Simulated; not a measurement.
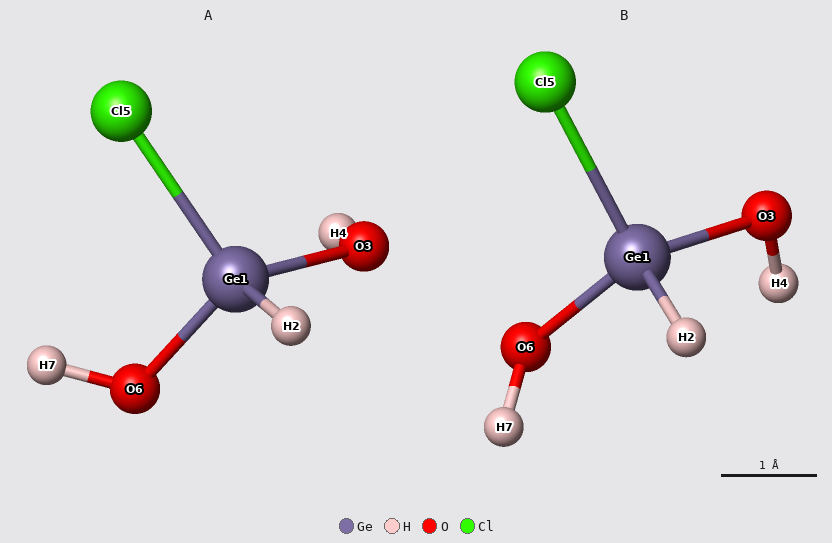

Two geometries of GeH3O2Cl, drawn at one scale. One is the start of a relaxation, the other its converged end. The picture is a ball-and-stick view, seen at a tilt.

These are results of RKS PBE0/def2-SVP, not measurements. Set-up: no spin polarisation; force threshold 0.02 eV/Å; at most 40 steps.

### Which of the two is the end point?

Structure A is the relaxed one. The run prepares the start of a later molecular dynamics calculation, from a guessed geometry. Over 12 accepted moves (15 points after the start) the energy falls by 30.9 kJ/mol. The largest force component goes from 1.9 to 0.015 eV/Å. The line search rejected the trial steps at points 8, 11, 14 of the run, counted from 0. The forces were under the threshold at step 13 (counted from 0), but the run went on from there. H7 moves most after the best rigid fit: 0.81 Å. By element the largest moves are H 0.81 Å, O 0.56 Å, Cl 0.46 Å, Ge 0.30 Å. Among the contacts that change: Ge1–Cl5 2.218 → 2.164 Å, O3–H4 1.010 → 0.965 Å, Ge1–H2 1.550 → 1.523 Å, Ge1–O3 1.770 → 1.754 Å. Among the angles between lasting bonds that change: H2–Ge1–O6 109.5° → 114.7°, Cl5–Ge1–O6 109.5° → 105.6°, Ge1–O3–H4 109.5° → 112.8°. Among other motions, groups turn about Ge1–O6 by about 95°, Ge1–O3 by about 75°.

The PBE0/def2-SVP relaxation behind this (7 atoms in its input) needed 41 s on one thread of Intel Xeon 6975P-C (Granite Rapids), with a peak memory of 0.22 GiB. Launch command: `dft run input.yaml --threads 1 --pin off --max-ram 2048MiB --backend cpu --events-out ev --progress --plain --runs-dir out`. The host was shared, and the program was a development build.
